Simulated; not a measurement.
# ZnCO: geometry relaxation

ZnCO (slab, 3 atoms in the cell), set up with DFT PBE+D3(BJ), scalar-relativistic, plane waves, PAW, PAW set soft_1.

The input holds or restrains some coordinates. Forces given for the steps count only the free coordinates.

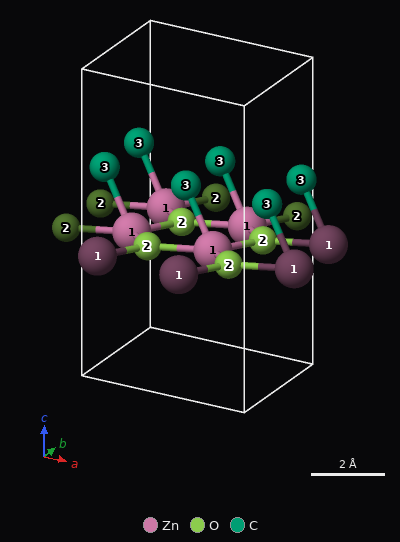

*The input geometry (ball-and-stick view of the 2 × 2 repeat of the cell, with the vacuum cut short, seen slightly off an axis; neighbours outside the cell are drawn fainter; atoms are numbered from 1 in the order of the input). An atom can appear more than once, as a periodic image.*

**Outcome**

- outcome: refused by the program
- hardware: 1 thread of Arm Neoverse N1, 98 GiB of memory available, shared host

The program refused the input: “invalid value for `relax.constraints`: `sites: []` names no atom of the resolved cell”

**The input**
```yaml
crystal:
  lattice:
    - [3.2718507615, 0.0, 0.0]
    - [-1.6359253808, 2.8335058768, 0.0]
    - [0.0, 0.0, 15.5]
  atoms:
    - { symbol: Zn, position: [0.3333333333, 0.6666666667, 0.2580645161] }
    - { symbol: O, position: [0.6666666667, 0.3333333333, 0.2580645161] }
    - { symbol: C, position: [1.0, 0.6666666667, 0.3651612903], spin: 2.0 }
basis:
  ecutwfc: 420
kpoints:
  mp_grid: { grid: [9, 9, 1] }
hamiltonian:
  xc: pbe
  pseudopotentials: { kind: paw, paw: { folder: soft_1 } }
  dispersion: d3bj
scf:
  occupations: { method: gaussian, width: 0.05 }
output:
  forces: true
  eigenvalues: true
  populations: true
magnetization:
  spin_polarized: true
relax:
  adjacent_minimum: "off"
  f_tol: 0.025
  max_steps: 30
  constraints: [{ sites: [] }, { sites: [2], fix: xy }]
efield:
  axis: 3
  dipole_correction: true
  ramp_width: 0.04
```

Run as:
```bash
dft run input.yaml --threads 1 --pin off --max-ram 3072MiB --backend cpu --events-out ev --progress --plain --runs-dir out
```

**Log**
```
Error: invalid value for `relax.constraints`: `sites: []` names no atom of the resolved cell
```

Run time: the PBE+D3(BJ) relaxation behind this (3 atoms in its input) lasted 0.09 s of wall time on one thread of Arm Neoverse N1. The machine was shared, so the time is rough. The program was a development build.
